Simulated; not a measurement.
**An O vacancy in spinel MgGa2O4, 55 atoms, charge 0**

Wanted: path and barrier of the jump (PBEsol and HSE06).

Method: density functional theory, PAW datasets, plane waves.

## Step 1: The system as built

55 atoms (8 Mg, 16 Ga, 31 O); a = 8.360 Å, b = 8.360 Å, c = 8.360 Å, α = 90.00°, β = 90.00°, γ = 90.00°. All atoms were shaken off their sites by about 0.02 Å along each axis. Defect site 1: (0.489, 0.489, 0.261).

Plan of the steps: (2) PBEsol relaxation at the single k point (¼, ¼, ¼), on 1 × NVIDIA GB200 with 8 threads of Arm Neoverse-V2; (3) HSE06 single point at the single k point (¼, ¼, ¼), on 1 × NVIDIA GB200 with 8 threads of Arm Neoverse-V2; (4) PBEsol band at the single k point (¼, ¼, ¼), on 1 × NVIDIA GB200 with 8 threads of Arm Neoverse-V2; (5) HSE06 single point at the single k point (¼, ¼, ¼), on 1 × NVIDIA GB200 with 8 threads of Arm Neoverse-V2.

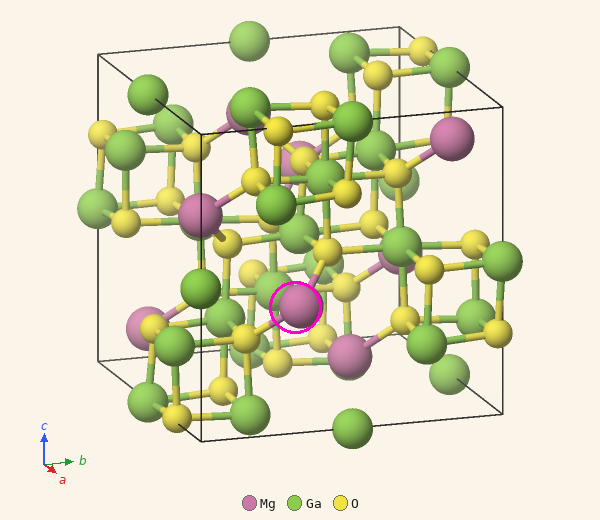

Start, viewed slightly off an axis; magnesium pink, gallium green, oxygen yellow. Rings mark the defect. Atoms on faces are repeated.

## Step 2: Relaxation of the positions (PBEsol)

in.yaml

```yaml
crystal:
  lattice:
    - [8.359967, 0.000000, 0.000000]
    - [0.000000, 8.359967, 0.000000]
    - [0.000000, 0.000000, 8.359967]
  atoms:
    - { symbol: Mg, position: [0.877424, 0.374228, 0.376079] }
    - { symbol: Mg, position: [0.376019, 0.873779, 0.375110] }
    - { symbol: Mg, position: [0.376107, 0.370639, 0.873925] }
    - { symbol: Mg, position: [0.123419, 0.124676, 0.127899] }
    - { symbol: Mg, position: [0.872613, 0.876474, 0.874254] }
    - { symbol: Mg, position: [0.623166, 0.622511, 0.124141] }
    - { symbol: Mg, position: [0.624946, 0.125937, 0.627611] }
    - { symbol: Mg, position: [0.127781, 0.624715, 0.623641] }
    - { symbol: Ga, position: [0.496488, 0.996076, 0.998271] }
    - { symbol: Ga, position: [0.746357, 0.248851, 0.999379] }
    - { symbol: Ga, position: [0.753521, 0.995923, 0.247472] }
    - { symbol: Ga, position: [0.999920, 0.502398, 0.997704] }
    - { symbol: Ga, position: [0.249708, 0.748285, 0.002583] }
    - { symbol: Ga, position: [0.003245, 0.997803, 0.499008] }
    - { symbol: Ga, position: [0.499962, 0.495503, 0.502458] }
    - { symbol: Ga, position: [0.247755, 0.251485, 0.501688] }
    - { symbol: Ga, position: [0.249711, 0.499155, 0.252069] }
    - { symbol: Ga, position: [0.502117, 0.248972, 0.249565] }
    - { symbol: Ga, position: [0.749724, 0.750508, 0.503489] }
    - { symbol: Ga, position: [0.251194, 0.005188, 0.752783] }
    - { symbol: Ga, position: [0.747973, 0.499022, 0.746270] }
    - { symbol: Ga, position: [0.997825, 0.749112, 0.250361] }
    - { symbol: Ga, position: [0.002633, 0.248443, 0.749246] }
    - { symbol: Ga, position: [0.502881, 0.748744, 0.752307] }
    - { symbol: O, position: [0.509005, 0.013531, 0.237963] }
    - { symbol: O, position: [0.736275, 0.238384, 0.245036] }
    - { symbol: O, position: [0.508892, 0.241103, 0.015885] }
    - { symbol: O, position: [0.738636, 0.009689, 0.007894] }
    - { symbol: O, position: [0.012350, 0.511149, 0.241515] }
    - { symbol: O, position: [0.237340, 0.740533, 0.237212] }
    - { symbol: O, position: [0.013076, 0.740171, 0.012963] }
    - { symbol: O, position: [0.243102, 0.512848, 0.013283] }
    - { symbol: O, position: [0.009890, 0.013121, 0.739858] }
    - { symbol: O, position: [0.237352, 0.243392, 0.737282] }
    - { symbol: O, position: [0.010197, 0.235977, 0.503721] }
    - { symbol: O, position: [0.236981, 0.012204, 0.511642] }
    - { symbol: O, position: [0.262224, 0.259763, 0.267825] }
    - { symbol: O, position: [0.487150, 0.263164, 0.486752] }
    - { symbol: O, position: [0.262671, 0.487889, 0.490147] }
    - { symbol: O, position: [0.508990, 0.510997, 0.739351] }
    - { symbol: O, position: [0.738965, 0.740033, 0.739873] }
    - { symbol: O, position: [0.511203, 0.739875, 0.514446] }
    - { symbol: O, position: [0.736444, 0.509809, 0.504080] }
    - { symbol: O, position: [0.757117, 0.759784, 0.264417] }
    - { symbol: O, position: [0.990433, 0.987241, 0.262231] }
    - { symbol: O, position: [0.990499, 0.760309, 0.489581] }
    - { symbol: O, position: [0.760698, 0.989975, 0.491050] }
    - { symbol: O, position: [0.757025, 0.265283, 0.760575] }
    - { symbol: O, position: [0.987014, 0.487790, 0.761262] }
    - { symbol: O, position: [0.990231, 0.259495, 0.984933] }
    - { symbol: O, position: [0.764163, 0.490219, 0.988942] }
    - { symbol: O, position: [0.259215, 0.759701, 0.768194] }
    - { symbol: O, position: [0.489499, 0.990554, 0.765100] }
    - { symbol: O, position: [0.488394, 0.761297, 0.990623] }
    - { symbol: O, position: [0.258534, 0.989343, 0.988970] }
  symmetry: { detect: false }
kpoints:
  mp_grid: { grid: [1, 1, 1], shift: [0.25, 0.25, 0.25] }
hamiltonian:
  xc: pbesol
scf:
  occupations: { method: fermi_dirac, width: 0.01 }
relax:
  f_tol: 0.03
  max_steps: 80
  escape_saddle: false
  adjacent_minimum: "off"
output:
  forces: true
  eigenvalues: true
  populations: true
```

The run is started by

```console
$ dft run in.yaml --threads 8 --pin off --max-ram 118750MiB --runs-dir r --events-out ev --progress --plain --backend cuda --devices 0, --max-vram 170GiB
```

From the report of the run (the log itself wasn't saved):

```
                           item             value
                    plane waves             11459
                       k points                 1
                          bands               292
                      electrons               474
SCF iterations of the last step                 7
               free energy (eV)       -92612.7757
        E at zero smearing (eV)       -92612.7757
              Fermi energy (eV)            10.551
           largest force (eV/Å)  0.025 on atom 18
```

Run time: 3.5 s. Hardware: 1 × NVIDIA GB200 with 8 threads of Arm Neoverse-V2, shared host; peak host memory 1.8 GiB.

Recorded steps of the relaxation:

```
accepted step  energy change (eV)  largest force component (eV/Å)  SCF cycles
            1               0.000                           0.832           6
            2              -0.330                           0.394           6
            3              -0.469                           0.090           6
            4              -0.473                           0.043           7
            5              -0.473                           0.031           7
            6              -0.474                           0.024           7
```

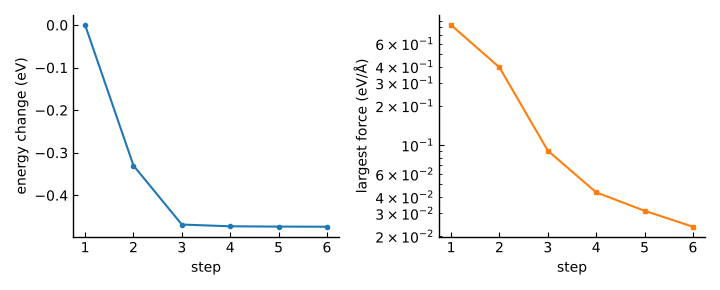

Energy and largest force component along the relaxation.

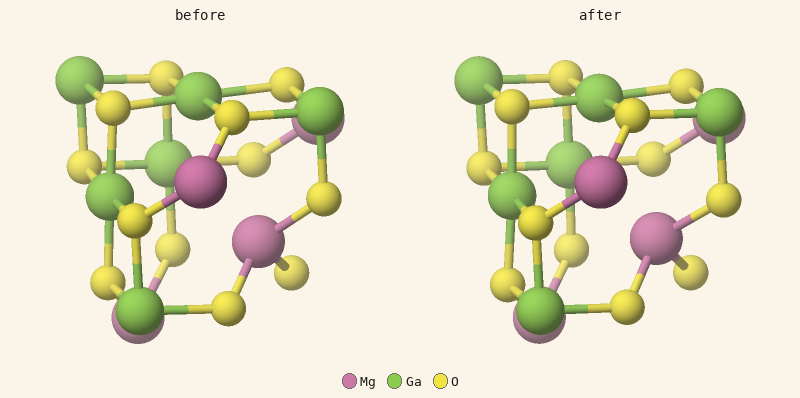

The atoms within about 4 Å of the defect, before and after.

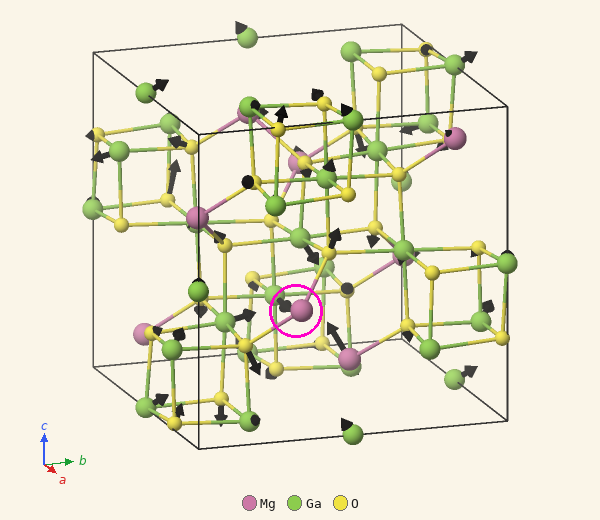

The relaxed cell; black arrows show the larger shifts of the atoms, drawn 15 times longer.

Neighbours of the vacant site, before and after:

```
atom  before (Å)  after (Å)  own shift (Å)
 Mg6       1.956      1.885          0.075
Ga17       2.002      1.944          0.062
Ga18       2.010      1.946          0.066
Ga15       2.019      1.967          0.064
 O37       2.693      2.701          0.045
 O38       2.667      2.703          0.037
 O39       2.690      2.703          0.018
 O43       2.905      2.954          0.054
```

Spacing of the frontier levels at the single k point (¼, ¼, ¼): 2.43 eV (9.338 to 11.765 eV).

## Step 3: HSE06 single point

in.yaml

```yaml
crystal:
  lattice:
    - [8.359967, 0.000000, 0.000000]
    - [0.000000, 8.359967, 0.000000]
    - [0.000000, 0.000000, 8.359967]
  atoms:
    - { symbol: Mg, position: [0.877440, 0.375726, 0.374970] }
    - { symbol: Mg, position: [0.375546, 0.877595, 0.375045] }
    - { symbol: Mg, position: [0.375239, 0.375340, 0.873284] }
    - { symbol: Mg, position: [0.124077, 0.124259, 0.125485] }
    - { symbol: Mg, position: [0.873770, 0.873898, 0.876460] }
    - { symbol: Mg, position: [0.618950, 0.619043, 0.131237] }
    - { symbol: Mg, position: [0.625181, 0.124251, 0.626236] }
    - { symbol: Mg, position: [0.124102, 0.625264, 0.626211] }
    - { symbol: Ga, position: [0.499634, 0.000046, 0.001452] }
    - { symbol: Ga, position: [0.749759, 0.250127, 0.000559] }
    - { symbol: Ga, position: [0.748757, 0.999852, 0.250502] }
    - { symbol: Ga, position: [0.999951, 0.499752, 0.001484] }
    - { symbol: Ga, position: [0.249946, 0.749971, 0.000508] }
    - { symbol: Ga, position: [0.999177, 0.999310, 0.500780] }
    - { symbol: Ga, position: [0.499517, 0.499672, 0.496072] }
    - { symbol: Ga, position: [0.248923, 0.249103, 0.501059] }
    - { symbol: Ga, position: [0.256792, 0.500201, 0.250228] }
    - { symbol: Ga, position: [0.499959, 0.256479, 0.250327] }
    - { symbol: Ga, position: [0.749584, 0.749748, 0.500099] }
    - { symbol: Ga, position: [0.249382, 0.999521, 0.750856] }
    - { symbol: Ga, position: [0.749021, 0.499883, 0.750664] }
    - { symbol: Ga, position: [0.999773, 0.748833, 0.250534] }
    - { symbol: Ga, position: [0.999354, 0.249494, 0.750881] }
    - { symbol: Ga, position: [0.499734, 0.749133, 0.750653] }
    - { symbol: O, position: [0.510964, 0.015256, 0.239299] }
    - { symbol: O, position: [0.739489, 0.240470, 0.239213] }
    - { symbol: O, position: [0.511503, 0.240129, 0.010504] }
    - { symbol: O, position: [0.738082, 0.011464, 0.011920] }
    - { symbol: O, position: [0.015225, 0.511083, 0.239288] }
    - { symbol: O, position: [0.240292, 0.739732, 0.239189] }
    - { symbol: O, position: [0.011387, 0.738261, 0.011913] }
    - { symbol: O, position: [0.239955, 0.511596, 0.010458] }
    - { symbol: O, position: [0.010178, 0.010308, 0.739809] }
    - { symbol: O, position: [0.237783, 0.237993, 0.739639] }
    - { symbol: O, position: [0.010385, 0.237878, 0.512252] }
    - { symbol: O, position: [0.237644, 0.010539, 0.512284] }
    - { symbol: O, position: [0.260297, 0.260339, 0.262895] }
    - { symbol: O, position: [0.487625, 0.260559, 0.490319] }
    - { symbol: O, position: [0.260530, 0.487809, 0.490301] }
    - { symbol: O, position: [0.510989, 0.511106, 0.735995] }
    - { symbol: O, position: [0.738092, 0.738275, 0.738698] }
    - { symbol: O, position: [0.511054, 0.739015, 0.509905] }
    - { symbol: O, position: [0.738814, 0.511129, 0.509900] }
    - { symbol: O, position: [0.759346, 0.759395, 0.261269] }
    - { symbol: O, position: [0.987511, 0.987631, 0.261434] }
    - { symbol: O, position: [0.988157, 0.760723, 0.489026] }
    - { symbol: O, position: [0.760651, 0.988283, 0.489037] }
    - { symbol: O, position: [0.760861, 0.261505, 0.761989] }
    - { symbol: O, position: [0.987664, 0.488604, 0.762411] }
    - { symbol: O, position: [0.988412, 0.261361, 0.989511] }
    - { symbol: O, position: [0.759531, 0.489144, 0.991033] }
    - { symbol: O, position: [0.261412, 0.760960, 0.761938] }
    - { symbol: O, position: [0.488403, 0.987818, 0.762384] }
    - { symbol: O, position: [0.488996, 0.759590, 0.991028] }
    - { symbol: O, position: [0.261254, 0.988594, 0.989494] }
  symmetry: { detect: false }
kpoints:
  mp_grid: { grid: [1, 1, 1], shift: [0.25, 0.25, 0.25] }
hamiltonian:
  xc: hse06
scf:
  occupations: { method: fermi_dirac, width: 0.01 }
output:
  forces: true
  eigenvalues: true
  populations: true
  eigenstates: { kpoints: [[0.25, 0.25, 0.25]], e_range: [-6.0, 6.0], localisation: true }
```

The run is started by

```console
$ dft run in.yaml --threads 8 --pin off --max-ram 118750MiB --runs-dir r --events-out ev --progress --plain --backend cuda --devices 0, --max-vram 170GiB
```

Only the run's report was kept, not its log:

```
                   item             value
            plane waves             11459
               k points                 1
                  bands               292
              electrons               474
         SCF iterations                15
   outer exchange loops                 2
       free energy (eV)       -93552.1579
E at zero smearing (eV)       -93552.1579
      Fermi energy (eV)            10.659
   largest force (eV/Å)  0.127 on atom 54
```

Wall time 9 s (1 × NVIDIA GB200 with 8 threads of Arm Neoverse-V2, shared host); peak host memory 2.6 GiB.

Spacing of the frontier levels at the single k point (¼, ¼, ¼): 3.54 eV (8.890 to 12.428 eV).

The states next to the gap (eigenstates.tsv), from the top filled level:

```
level (eV)  spin  filling  atoms sharing it  main element  its share  largest atom
      0.00  both     2.00              11.6             O       0.43   Ga17 (0.14)
      3.54  both     0.00              43.8             O       0.55             –
```

The largest force by HSE06 is 0.13 eV/Å, on O54: the geometry is not this level's minimum.

(Part 1 of 2 ends here.)
